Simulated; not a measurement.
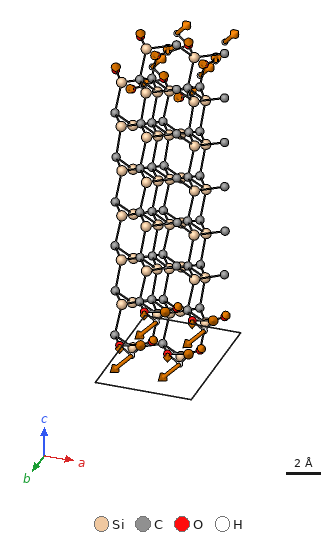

A relaxation of a slab of composition Si$_{12}$C$_{12}$O$_{4}$H$_{4}$. The starting structure is drawn; orange arrows show the displacements, 2 times their true length.

The picture is a ball-and-stick view of the 2 × 2 repeat of the cell, outlined in the plane, without the vacuum (origin shifted), seen from a free direction.

These are results of an electronic-structure code, DFT, PBEsol, PAW, plane waves, not measurements.

The input:
```yaml
crystal:
  lattice:
    - [2.178427, -2.178427, 0.000000]
    - [0.000000, 0.000000, 4.356853]
    - [-22.941501, -22.941501, 0.000000]
  atoms:
    - { symbol: Si, position: [0.996506, 0.997567, 0.619548] }
    - { symbol: Si, position: [0.003196, 0.996212, 0.429142] }
    - { symbol: Si, position: [0.998878, 0.006323, 0.238784] }
    - { symbol: Si, position: [0.992626, 0.001506, 0.713504] }
    - { symbol: Si, position: [0.005627, 0.001109, 0.523829] }
    - { symbol: Si, position: [0.982509, 0.997203, 0.334379] }
    - { symbol: Si, position: [0.502437, 0.506005, 0.761132] }
    - { symbol: Si, position: [0.505588, 0.498472, 0.571773] }
    - { symbol: Si, position: [0.495723, 0.502949, 0.381164] }
    - { symbol: Si, position: [0.494169, 0.505443, 0.666817] }
    - { symbol: Si, position: [0.502904, 0.498597, 0.475516] }
    - { symbol: Si, position: [0.503478, 0.497383, 0.286013] }
    - { symbol: C, position: [0.004177, 0.254209, 0.760999] }
    - { symbol: C, position: [0.003708, 0.251912, 0.570752] }
    - { symbol: C, position: [0.016067, 0.252357, 0.381357] }
    - { symbol: C, position: [0.999654, 0.244259, 0.665055] }
    - { symbol: C, position: [0.002494, 0.242915, 0.475552] }
    - { symbol: C, position: [0.998074, 0.244687, 0.287539] }
    - { symbol: C, position: [0.491954, 0.751448, 0.713207] }
    - { symbol: C, position: [0.498691, 0.752061, 0.523133] }
    - { symbol: C, position: [0.495902, 0.746211, 0.332621] }
    - { symbol: C, position: [0.513420, 0.747006, 0.618795] }
    - { symbol: C, position: [0.491800, 0.751058, 0.429303] }
    - { symbol: C, position: [0.490210, 0.757397, 0.238909] }
    - { symbol: O, position: [0.996960, 0.230650, 0.196339] }
    - { symbol: O, position: [0.005662, 0.064956, 0.795908] }
    - { symbol: O, position: [0.505367, 0.744119, 0.804649] }
    - { symbol: O, position: [0.493680, 0.570044, 0.203675] }
    - { symbol: H, position: [0.871471, 0.434993, 0.201424] }
    - { symbol: H, position: [0.127944, 0.850917, 0.790162] }
    - { symbol: H, position: [0.241245, 0.701415, 0.821712] }
    - { symbol: H, position: [0.760398, 0.598035, 0.188453] }
kpoints:
  mp_grid: { grid: [6, 4, 1] }
hamiltonian:
  xc: pbesol
scf:
  occupations: { method: fermi_dirac, width: 0.01 }
relax:
  f_tol: 0.03
  max_steps: 80
  escape_saddle: false
  adjacent_minimum: "off"
output:
  forces: true
  eigenvalues: true
  populations: true
```

**Atoms of which element are displaced furthest, and by how much?**

Hydrogen: up to 1.00 Å, against 0.42 Å for oxygen.

**Describe the change and its energy.**

The energy falls by 6.388 eV per cell of the calculation in 10 accepted moves (12 points after the start). The largest force component goes from 5.5 to 0.015 eV/Å. The line search rejected the trial step at point 8 of the run. 1 step only repeated the SCF at the same geometry. The largest move relative to the layer's centre is that of H32, 1.00 Å at 78° to the normal (−c side). Largest moves by element: H 1.00 Å, O 0.42 Å, Si 0.09 Å, C 0.07 Å. The lattice vectors keep their values. Among the contacts that change: H29–H32 0.894 → 2.111 Å, O28–H29 1.306 → 1.550 Å, O27–H30 1.338 → 1.562 Å, Si7–O27 1.752 → 1.674 Å. Bond angles that change, for instance: Si4–C13–O26 108.4° → 122.7°, Si12–C24–O28 107.9° → 120.4°, C13–Si7–O27 110.5° → 98.2°. The run took about 40 s of wall time on a shared GPU.
